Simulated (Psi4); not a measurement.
**wB97X-V/def2-SVPD run of AlH2SF (SMILES [F][AlH][SH])**

Aim: the vertical singlet–triplet gap of AlH2SF at wB97X-V/def2-SVPD, from 2 runs. 

The calculation is run with Psi4 1.11.

1 further run of the same task is left out (set aside as unsound or not needed).

## 1. Starting point

AlH2SF: 5 atoms, total charge 0, spin state singlet. As SMILES, `[F][AlH][SH]`. The shape is that of a PBE0-D4/def2-TZVP optimisation. This is one conformer, not always the lowest.

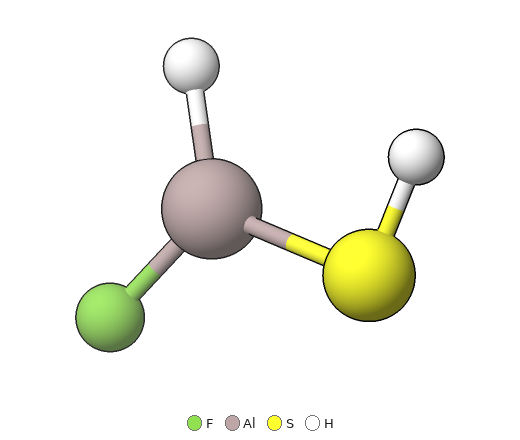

Viewed from a chosen angle; fluorine green, aluminium light grey, sulfur yellow, hydrogen white.

## 2. A single-point energy at wB97X-V/def2-SVPD

alfh2s.py

```python
import psi4

psi4.set_memory(1600000000)
psi4.set_num_threads(1)
psi4.set_output_file('alfh2s.out', False)

geom = psi4.geometry("""
F
Al 1 1.64543
S 2 2.16865 1 116.33657
H 2 1.569465 1 119.79481 3 -179.99841
H 3 1.345303 2 91.63141 4 -0.05407
units angstrom
symmetry c1
""")

psi4.set_options(dict(puream=True, e_convergence=1e-09, d_convergence=1e-08, scf_type='pk', dft_radial_points=99, dft_spherical_points=590))

result = psi4.energy('wb97x-v/def2-SVPD', molecule=geom)
print(f'total energy {result:.8f} hartree = {result * 27.211386:.5f} eV')
```

Run with:

```bash
$ python alfh2s.py
```

alfh2s.out:

```text
[...]
  Running in c1 symmetry.
[...]
  Nuclear repulsion =  130.763163134140797
[...]
  Multiplicity = 1
[...]
  Nalpha       = 20
  Nbeta        = 20
[...]
    Number of basis functions: 90
[...]
   @RKS iter   1:  -741.28022101241527   -6.22466e-01   5.46294e-03 ADIIS/DIIS
[...]
   @RKS iter  11:  -741.37872132979328   -9.32232e-12   6.23433e-09 DIIS
[...]
    Orbital Energies [Eh]
    ---------------------
    Doubly Occupied:
       1A    -88.857345     2A    -56.110136     3A    -24.748212
       4A     -8.054623     5A     -6.015689     6A     -6.011526
       7A     -6.008427     8A     -4.294700     9A     -2.845894
      10A     -2.841068    11A     -2.838213    12A     -1.264198
      13A     -0.863871    14A     -0.593006    15A     -0.543887
      16A     -0.534528    17A     -0.515138    18A     -0.491345
      19A     -0.417735    20A     -0.385460
[...]
  @RKS Final Energy:  -741.37872132979328
   => Energetics <=
    Nuclear Repulsion Energy =            130.7631631341407967
    One-Electron Energy =               -1287.8075323913401462
    Two-Electron Energy =                 456.7592605032760957
    DFT Exchange-Correlation Energy =     -41.2609799647154745
    Empirical Dispersion Energy =           0.0000000000000000
    VV10 Nonlocal Energy =                  0.1673673888456080
    Total Energy =                       -741.3787213297931658
[...]
 Multipole Moments:
 ------------------------------------------------------------------------------------
     Multipole            Electronic (a.u.)      Nuclear  (a.u.)        Total (a.u.)
 ------------------------------------------------------------------------------------
 L = 1.  Multiply by 2.5417464519 to convert [e a0] to [Debye]
 Dipole X            :         -0.0008719            0.0011172            0.0002454
 Dipole Y            :          0.3770612           -0.0456184            0.3314429
 Dipole Z            :         -3.6451913            4.3554477            0.7102564
 Magnitude           :                                                    0.7837848
[...]
```

Standard output:

```text
total energy -741.37872133 hartree = -20173.94256 eV
```

Run time: 31 s. Hardware: 1 thread of AMD EPYC 9R45 (Zen 5), shared host; peak memory 1 GiB.

## 3. The triplet

calc.in

```
memory 1600 mb

molecule geom {
  0 3
  F     -2.27428539    -2.90224138     1.65823467
  Al    -0.97113026    -0.58411435     0.04686521
  S      2.90280830     0.34506399     1.00816889
  H     -2.53431171     0.81333812    -2.05073079
  H      2.97121639     2.18868080    -0.74096161
  units au
  symmetry c1
}

set {
  basis def2-SVPD
  reference uks
  puream true
  e_convergence 1e-09
  d_convergence 1e-08
  scf_type pk
  dft_radial_points 99
  dft_spherical_points 590
  maxiter 200
}

result = energy("wb97x-v")
```

Run with:

```bash
$ psi4 -n 1 calc.in calc.out
```

calc.out:

```text
[...]
  Running in c1 symmetry.
[...]
  Nuclear repulsion =  130.763162136723480
[...]
  Multiplicity = 3
[...]
  Nalpha       = 21
  Nbeta        = 19
[...]
    Number of basis functions: 90
[...]
   @UKS iter   1:  -741.05307230915344   -3.95317e-01   5.38834e-03 DIIS/ADIIS
[...]
   @UKS iter  19:  -741.16086837567559   -4.39968e-11   3.57149e-09 DIIS
[...]
   @S^2 Observed:                2.008910523E+00
[...]
    Orbital Energies [Eh]
    ---------------------
    Alpha Occupied:
       1A    -88.992490     2A    -56.051956     3A    -24.712220
       4A     -8.187761     5A     -6.154965     6A     -6.145312
       7A     -6.139327     8A     -4.242705     9A     -2.791395
      10A     -2.791027    11A     -2.787205    12A     -1.229753
      13A     -0.985374    14A     -0.629165    15A     -0.574523
      16A     -0.533837    17A     -0.527601    18A     -0.501908
      19A     -0.499625    20A     -0.417467    21A     -0.173379
    Alpha Virtual:
      22A      0.013697    23A      0.034947    24A      0.067567
      25A      0.077496    26A      0.084202    27A      0.089845
[...]
  @UKS Final Energy:  -741.16086837567559
   => Energetics <=
    Nuclear Repulsion Energy =            130.7631621367234800
    One-Electron Energy =               -1286.5920402156878026
    Two-Electron Energy =                 455.7186632855910489
    DFT Exchange-Correlation Energy =     -41.2174543153041384
    Empirical Dispersion Energy =           0.0000000000000000
    VV10 Nonlocal Energy =                  0.1668007330020266
    Total Energy =                       -741.1608683756755909
[...]
 Multipole Moments:
 ------------------------------------------------------------------------------------
     Multipole            Electronic (a.u.)      Nuclear  (a.u.)        Total (a.u.)
 ------------------------------------------------------------------------------------
 L = 1.  Multiply by 2.5417464519 to convert [e a0] to [Debye]
 Dipole X            :          0.2664456            1.8643868            2.1308324
 Dipole Y            :         -2.2786822            3.2410439            0.9623618
 Dipole Z            :          2.3277370           -2.2342122            0.0935248
 Magnitude           :                                                    2.3399431
[...]
```

Wall time 56 s (1 thread of AMD EPYC 9R45 (Zen 5), shared host); peak memory 1 GiB.

## 4. What came out

At wB97X-V/def2-SVPD:

| quantity | value |
| --- | --- |
| singlet: total energy | -741.37872 Eh |
| singlet: dipole moment | 1.99 D |
| singlet: HOMO energy | -10.49 eV |
| singlet: LUMO energy | 0.88 eV |
| singlet: HOMO–LUMO gap | 11.37 eV |
| triplet: total energy | -741.16087 Eh |
| triplet: dipole moment | 5.95 D |
| triplet: HOMO energy (highest over α and β) | -4.72 eV |
| triplet: ⟨S²⟩ | 2.009 |
| vertical energy of the triplet above the singlet | 5.928 eV |

At this shape the triplet lies 5.93 eV (572 kJ/mol) above the singlet.
